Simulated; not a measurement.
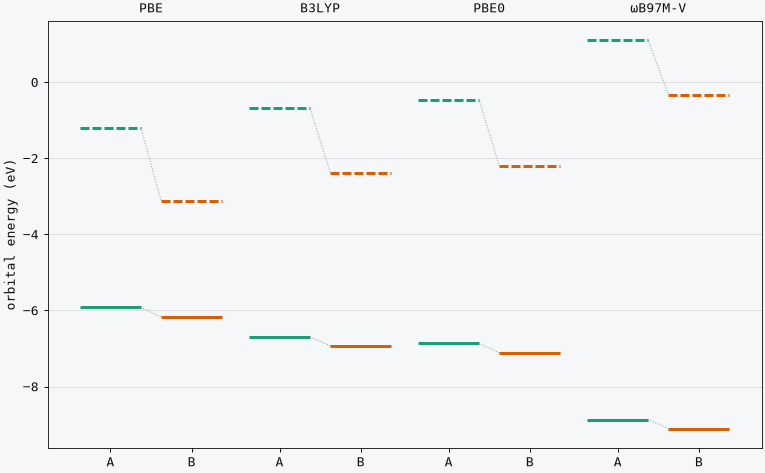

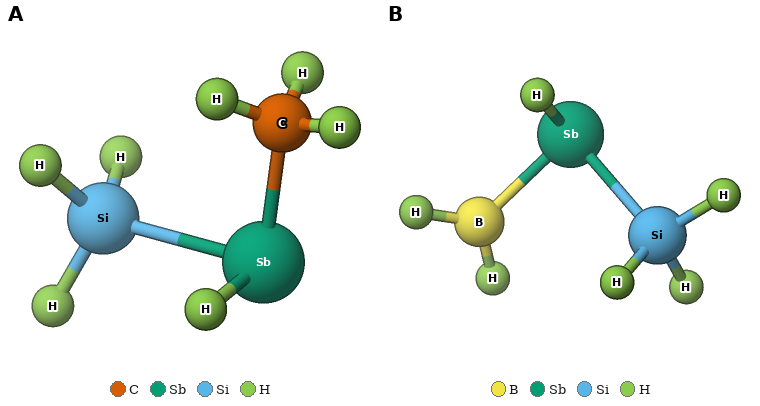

One change: A, CH₇SbSi (SMILES [CH3][SbH][SiH3]), becomes B, BSiSbH₆ (SMILES [BH2][SbH][SiH3]). CH₃ on Sb is replaced by BH₂. HOMO (solid) and LUMO (dashed) computed in def2-TZVPP at PBE0-D4/def2-TZVP geometries, both minima by their frequencies, gas phase. Empty levels above zero depend strongly on the basis.

### What does the change do to HOMO and LUMO?

PBE: the HOMO falls by 0.26 eV, the LUMO falls by 1.92 eV, and the separation goes from 4.72 to 3.06 eV. B3LYP: the HOMO falls by 0.24 eV, the LUMO falls by 1.70 eV, and the separation goes from 6.02 to 4.55 eV. PBE0: the HOMO falls by 0.25 eV, the LUMO falls by 1.74 eV, and the separation goes from 6.41 to 4.91 eV. ωB97M-V: the HOMO falls by 0.24 eV, the LUMO falls by 1.43 eV, and the separation goes from 9.97 to 8.77 eV.

### Do the functionals agree on the effect?

They agree on the direction for both levels; the HOMO shift lies between −0.26 and −0.24 eV and the LUMO shift between −1.92 and −1.43 eV, while the separations themselves differ by up to 5.7 eV between functionals.

Note: core potentials past krypton; spin-orbit coupling is left out, and with Sb it can shift these values.
